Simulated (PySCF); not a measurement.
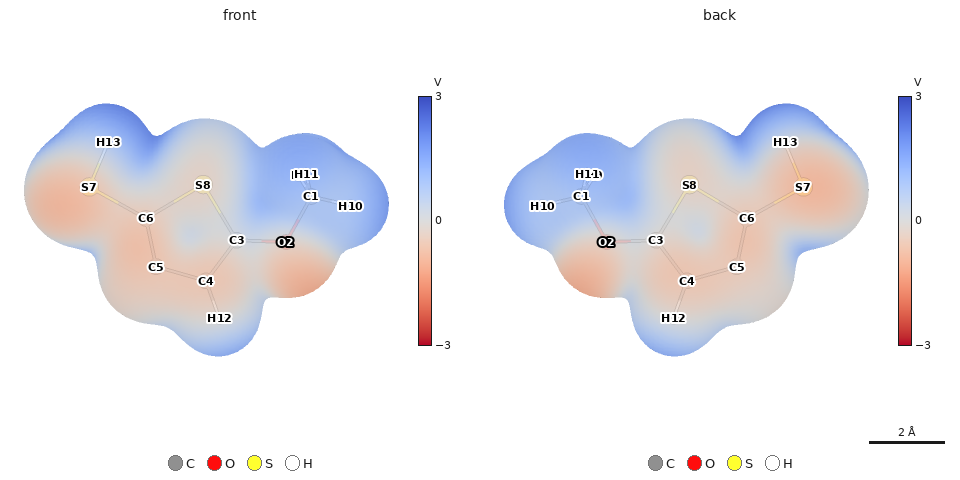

The picture shows: C5H5OS2 (doublet). The electrostatic potential painted on the density surface at 0.004 e/bohr³, seen from the front and from behind; the colour scale runs from red (negative) to blue (positive).

Geometry: GFN2-xTB.

The calculation used UKS B3LYP, pcH-1 on C H O S, non-relativistic, mean-field spin-orbit, GIAO (PySCF 2.14.0, density-fitted response routines).

```yaml
atoms:
  - { symbol: C, position_ang: [-2.2879, 0.3760, 0.6830] }
  - { symbol: O, position_ang: [-1.7009, 0.0237, -0.5479] }
  - { symbol: C, position_ang: [-0.3715, -0.1456, -0.5644] }
  - { symbol: C, position_ang: [0.3689, -0.4429, -1.6780] }
  - { symbol: C, position_ang: [1.7339, -0.4546, -1.3850] }
  - { symbol: C, position_ang: [2.0989, -0.2461, -0.1253] }
  - { symbol: S, position_ang: [3.6739, -0.2877, 0.6323] }
  - { symbol: S, position_ang: [0.6330, 0.1606, 0.8378] }
  - { symbol: H, position_ang: [-1.8674, 1.3129, 1.0643] }
  - { symbol: H, position_ang: [-3.3508, 0.5008, 0.4867] }
  - { symbol: H, position_ang: [-2.1391, -0.4096, 1.4306] }
  - { symbol: H, position_ang: [-0.0627, -0.6123, -2.6449] }
  - { symbol: H, position_ang: [3.2671, 0.2252, 1.7930] }
```

Question: Describe the electrostatic potential map.

Answer: The most negative region (about −1.1 V) lies over O2, the most positive (about +2.0 V) over S8 and H13. O2 is a likely acceptor of a hydrogen bond.

The PySCF run behind this (13 atoms in its input) took 1.9 min of wall time on one thread of Intel Xeon at 2.7 GHz, with a peak memory of 1 GiB. The host was shared, so the time is rough.
